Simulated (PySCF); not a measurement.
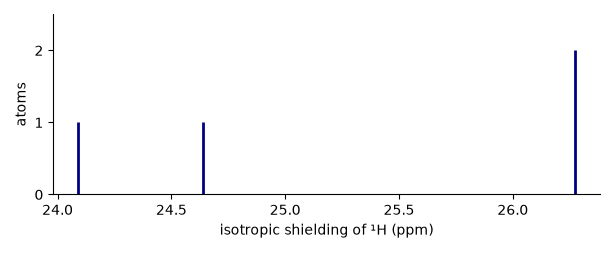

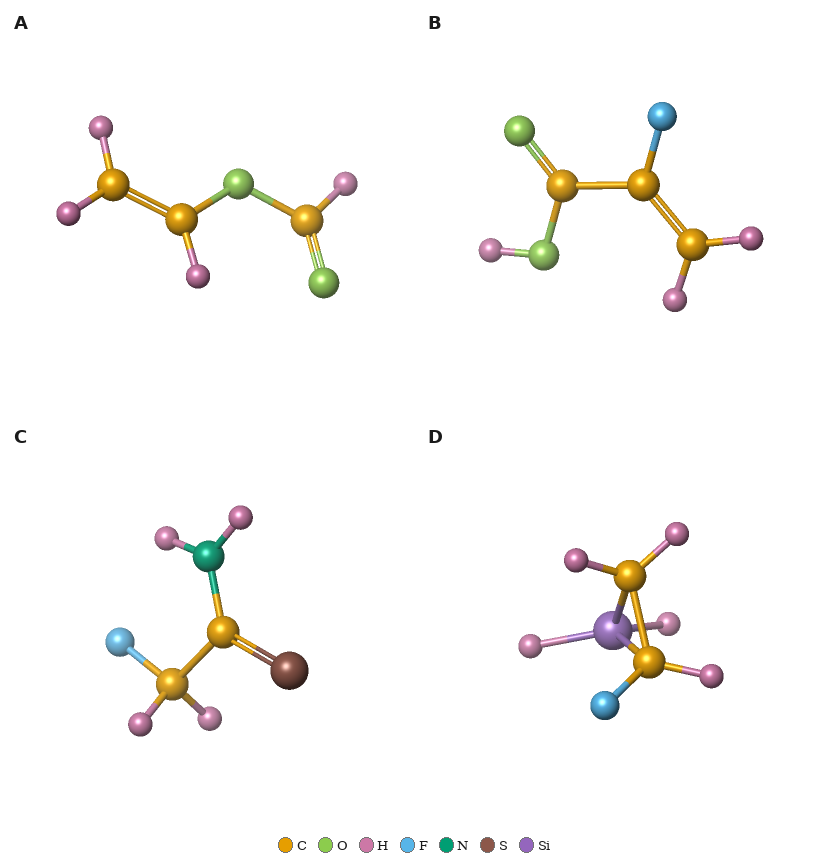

The sticks are computed shieldings of one of the molecules, for one fixed geometry (PBE0-D3(BJ)/def2-SVP) with near-equal lines merged to their mean. Low shielding means a high chemical shift. Method: GIAO B97-2/pcSseg-2 NMR shielding, non-relativistic, gas phase (PySCF 2.14.0).

> Match the spectrum to a structure.

C, `NC(=S)CF`. Its 4 H atoms give lines at 24.09, 24.64, 26.27 (2 atoms) ppm.

Time and hardware: 4 timed runs behind this (B97-2/pcSseg-2 NMR shielding; inputs of 9 atoms) needed 15 to 24 s of wall time each, on one thread (processor not recorded).
